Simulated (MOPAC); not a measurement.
# CH6AlOSbSi (SMILES [SbH2][CH]1[O][AlH][SiH2]1): PM3

Aim: the electrostatic solvation energy at fixed shape (COSMO, water) of CH6AlOSbSi at PM3, from 2 runs. 

The results are computed with MOPAC 23.2.5.

7 further runs of the same task are left out: 2 that didn't finish, 5 set aside as unsound or not needed.

## (1) The structure to begin with

CH6AlOSbSi has 11 atoms, charge 0, and is taken as a singlet. As SMILES, `[SbH2][CH]1[O][AlH][SiH2]1`. Geometry: a rough force-field guess. This is one conformer, not always the lowest.

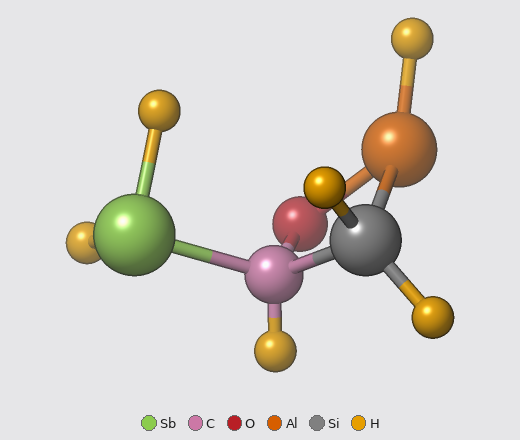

Viewed from a chosen angle; antimony green, carbon pink, oxygen red, aluminium orange, silicon grey, hydrogen amber.

## (2) Energy and gradient at PM3

File job.mop:

```
DISP BONDS GRADIENTS 1SCF PM3 AUX(PRECISION=6) T=10M THREADS=1
CH6AlOSbSi gradient

Sb     0.424100 +1     1.296700 +1     1.742300 +1
C     -0.269800 +1    -0.466000 +1     0.715100 +1
O     -1.467100 +1    -0.211300 +1    -0.044700 +1
Al    -0.747400 +1    -0.425400 +1    -1.773300 +1
Si     1.015600 +1    -1.013600 +1    -0.544600 +1
H     -1.260700 +1     1.676900 +1     2.294400 +1
H      0.170500 +1     2.307000 +1     0.279000 +1
H     -0.415400 +1    -1.253900 +1     1.446700 +1
H     -0.808700 +1     0.565800 +1    -2.984100 +1
H      2.152500 +1    -0.082100 +1    -0.640400 +1
H      1.271800 +1    -2.451100 +1    -0.469800 +1
```

The run is started by

```sh
$ mopac job.mop
```

job.out:

```text
MOPAC v23.2.5
PM3 CALCULATION RESULTS
[...]
           Empirical Formula: C H6 O Sb Al Si  =    11 atoms
      MOLECULAR POINT GROUP   :   C1
[...]
     SCF FIELD WAS ACHIEVED
[...]
                              SUM =         71.65550 KCAL/MOL = FINAL HEAT OF FORMATION
          TOTAL ENERGY            =       -773.93325 EV
          ELECTRONIC ENERGY       =      -2418.90180 EV
          CORE-CORE REPULSION     =       1644.96855 EV
          COSMO AREA              =        164.45 SQUARE ANGSTROMS
          COSMO VOLUME            =        174.68 CUBIC ANGSTROMS
          GRADIENT NORM           =        160.92480          =       48.52065 PER ATOM
          IONIZATION POTENTIAL    =          8.995066 EV
          HOMO LUMO ENERGIES (EV) =         -8.995 -2.759
          NO. OF FILLED LEVELS    =         14
          MOLECULAR WEIGHT        =        210.8748         POINT GROUP:  C1
[...]
                             CARTESIAN COORDINATES
   1   Sb        0.424100000     1.296700000     1.742300000
   2    C       -0.269800000    -0.466000000     0.715100000
   3    O       -1.467100000    -0.211300000    -0.044700000
   4   Al       -0.747400000    -0.425400000    -1.773300000
   5   Si        1.015600000    -1.013600000    -0.544600000
   6    H       -1.260700000     1.676900000     2.294400000
   7    H        0.170500000     2.307000000     0.279000000
   8    H       -0.415400000    -1.253900000     1.446700000
   9    H       -0.808700000     0.565800000    -2.984100000
  10    H        2.152500000    -0.082100000    -0.640400000
  11    H        1.271800000    -2.451100000    -0.469800000
           Empirical Formula: C H6 O Sb Al Si  =    11 atoms
[...]
              NET ATOMIC CHARGES AND DIPOLE CONTRIBUTIONS
  ATOM NO.   TYPE          CHARGE      No. of ELECS.   s-Pop       p-Pop
    1         Sb           0.296374        4.7036     1.93370     2.76993
    2          C          -0.217424        4.2174     1.24701     2.97041
    3          O          -0.356549        6.3565     1.85083     4.50572
    4         Al           0.340218        2.6598     0.39790     2.26188
    5         Si           0.342657        3.6573     1.00096     2.65639
    6          H          -0.077713        1.0777     1.07771
    7          H          -0.094553        1.0946     1.09455
    8          H           0.084850        0.9151     0.91515
    9          H          -0.147569        1.1476     1.14757
   10          H          -0.081589        1.0816     1.08159
   11          H          -0.088701        1.0887     1.08870
 DIPOLE           X         Y         Z       TOTAL
 POINT-CHG.     3.260    -1.178     0.189     3.471
 HYBRID        -2.019    -0.528    -0.841     2.250
 SUM            1.240    -1.706    -0.653     2.208
[...]
 * JOB ENDED NORMALLY *
[...]
```

It took 0.04 s on 1 thread of Arm Neoverse N1, shared host.

## (3) The energy at PM3 (COSMO water)

File input.mop:

```
PM3 1SCF EPS=78.4 THREADS=1 AUX(PRECISION=6)
PM3 energy

Sb    0.000000  0    0.000000  0    0.000000  0   0   0   0
C     2.154936  1    0.000000  0    0.000000  0   1   0   0
O     1.440727  1  111.985700  1    0.000000  0   2   1   0
Al    1.884639  1   98.410880  1  112.592540  1   3   2   1
Si    1.881213  1  105.435570  1   -6.670140  1   2   3   4
H     1.813262  1   91.000270  1   45.034190  1   1   2   3
H     1.796181  1   89.938540  1   91.505960  1   1   6   2
H     1.085000  1  111.867240  1 -125.469640  1   2   3   4
H     1.565973  1  128.485900  1 -126.552140  1   4   3   2
H     1.472892  1  112.760160  1 -123.357650  1   5   2   8
H     1.462067  1  119.332170  1 -134.272930  1   5  10   2
```

The run is started by

```sh
$ mopac input.mop
```

input.out (excerpt; [...] marks lines left out):

```text
MOPAC v23.2.5
PM3 CALCULATION RESULTS
[...]
           Empirical Formula: C H6 O Sb Al Si  =    11 atoms
      MOLECULAR POINT GROUP   :   C1
[...]
     SCF FIELD WAS ACHIEVED
[...]
          FINAL HEAT OF FORMATION =         64.01487 KCAL/MOL =     267.83821 KJ/MOL
          VAN DER WAALS AREA      =        164.45 SQUARE ANGSTROMS
          DIELECTRIC ENERGY       =         -0.41983 EV
          COSMO AREA              =        164.45 SQUARE ANGSTROMS
          COSMO VOLUME            =        175.14 CUBIC ANGSTROMS
          IONIZATION POTENTIAL    =          8.900423 EV
          HOMO LUMO ENERGIES (EV) =         -8.900 -2.453
          NO. OF FILLED LEVELS    =         14
          MOLECULAR WEIGHT        =        210.8748         POINT GROUP:  C1
[...]
              NET ATOMIC CHARGES AND DIPOLE CONTRIBUTIONS
  ATOM NO.   TYPE          CHARGE      No. of ELECS.   s-Pop       p-Pop
    1         Sb           0.310970        4.6890     1.93290     2.75613
    2          C          -0.210459        4.2105     1.24649     2.96397
    3          O          -0.434443        6.4344     1.85144     4.58300
    4         Al           0.339749        2.6603     0.37256     2.28769
    5         Si           0.477793        3.5222     0.98383     2.53838
    6          H          -0.107663        1.1077     1.10766
    7          H          -0.094311        1.0943     1.09431
    8          H           0.090252        0.9097     0.90975
    9          H          -0.209395        1.2094     1.20940
   10          H          -0.080185        1.0802     1.08019
   11          H          -0.082307        1.0823     1.08231
 DIPOLE           X         Y         Z       TOTAL
 POINT-CHG.    -0.074    -5.157     1.761     5.450
 HYBRID         1.794     2.081    -0.430     2.781
 SUM            1.719    -3.076     1.331     3.767
[...]
 * JOB ENDED NORMALLY *
[...]
```

It took 0.04 s on 1 thread of Arm Neoverse N1, shared host.

## (4) What came out

Level: PM3.

```
                                            quantity          value
                             gas phase: total energy   -28.44152 Eh
                            gas phase: dipole moment         2.21 D
                              gas phase: HOMO energy       -8.99 eV
                              gas phase: LUMO energy       -2.76 eV
                            gas phase: HOMO–LUMO gap        6.24 eV
gas phase: heat of formation at this unrelaxed shape  71.7 kcal/mol
                 gas phase: largest force on an atom     3.272 eV/Å
                         COSMO, water: dipole moment         3.77 D
                           COSMO, water: HOMO energy       -8.90 eV
                           COSMO, water: LUMO energy       -2.45 eV
                         COSMO, water: HOMO–LUMO gap        6.45 eV
                     COSMO, water: heat of formation  64.0 kcal/mol
    energy change from gas to solvent at fixed shape      -0.331 eV
```

What this shows: The solvent model (COSMO, water) lowers the energy by 0.33 eV (−32.0 kJ/mol) at the same shape. It holds the electrostatic part alone, without cavity or dispersion terms. The largest force (gas phase) is 3.27 eV/Å: the shape isn't a stationary point for this species at this level.
